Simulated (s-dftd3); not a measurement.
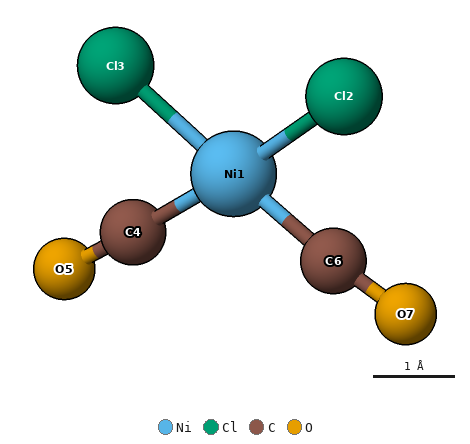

Fig. 1: The input geometry (ball-and-stick view, seen at a tilt; atoms are numbered from 1 in the order of the input). Sticks mark near contacts. Bond lengths as drawn: Cl–Ni 2.02 to 2.06 Å, C–Ni 1.70 to 1.75 Å and C–O 1.16 to 1.18 Å.

# C₂Cl₂NiO₂: dispersion calculation

The run: dispersion calculation of C₂Cl₂NiO₂ (cis-NiCl2(CO)2). Method and program: D3 (b3p) (s-dftd3 1.4.0).

The atoms were displaced at random from an optimised geometry.

Input file (coord):
```
$coord
      0.468138073401       0.480496882256      -0.044894223543  ni
      4.250366330330      -0.069334051513       0.126643775694  cl
     -0.183095564215       4.308516982637       0.083061022082  cl
     -2.673391769056       1.150667465368      -0.027108121258  c
     -4.827029485342       1.687548106004      -0.117208373154  o
      1.235793958104      -2.732759404987       0.089355699803  c
      1.821085602601      -4.837084718051      -0.046430570882  o
$end
```

Launch command:
```bash
s-dftd3 coord --bj b3p --grad --json
```

What the program printed:
```
-----------------------------------
 s i m p l e   D F T - D 3  v1.4.0
-----------------------------------

Rational (Becke-Johnson) damping: b3p-D3(BJ)
---------------------
  s6         1.0000
  s8         3.3211
  s9         0.0000
  a1         0.4601
  a2         4.9294
 alp        14.0000
--------------------

Dispersion energy:      -1.0936843699771E-02 Eh

Gradient norm:           4.3893671423824E-04 Eh/a0
--------------------------------------------------
     #    Z           dE/dx      dE/dy      dE/dz
--------------------------------------------------
     1   28 ni   -1.080E-05  4.099E-06  1.627E-05
     2   17 cl    1.902E-04 -1.397E-04  1.543E-06
     3   17 cl   -1.346E-04  1.409E-04 -6.485E-06
     4    6 c    -1.406E-04  1.655E-04 -3.118E-06
     5    8 o    -8.669E-05  2.168E-05 -4.596E-06
     6    6 c     1.546E-04 -8.791E-05 -9.990E-07
     7    8 o     2.791E-05 -1.046E-04 -2.616E-06
--------------------------------------------------

Virial:
--------------------------------------------------
      component           x          y          z
--------------------------------------------------
          x       1.864E-03 -1.464E-03  3.989E-05
          y      -1.464E-03  1.592E-03 -1.619E-05
          z       3.989E-05 -1.619E-05 -4.183E-07
--------------------------------------------------

[Info] Writing Dispersion energy to '.EDISP'
[Info] JSON dump of results written to 'dftd3.json'
```

Key numbers:

| quantity | value |
| --- | --- |
| outcome | converged |
| dispersion energy | −0.010937 hartree |
| largest force | 0.012 eV/Å |
| hardware | 1 thread of Intel Xeon (Sapphire Rapids), 192 GiB of memory available, shared host |
| peak memory | 0.071 GiB |

Time and hardware: the s-dftd3 run behind this (7 atoms in its input) took 0.02 s on one thread of Intel Xeon Platinum 8488C (Sapphire Rapids). The machine was shared, so the time is rough.
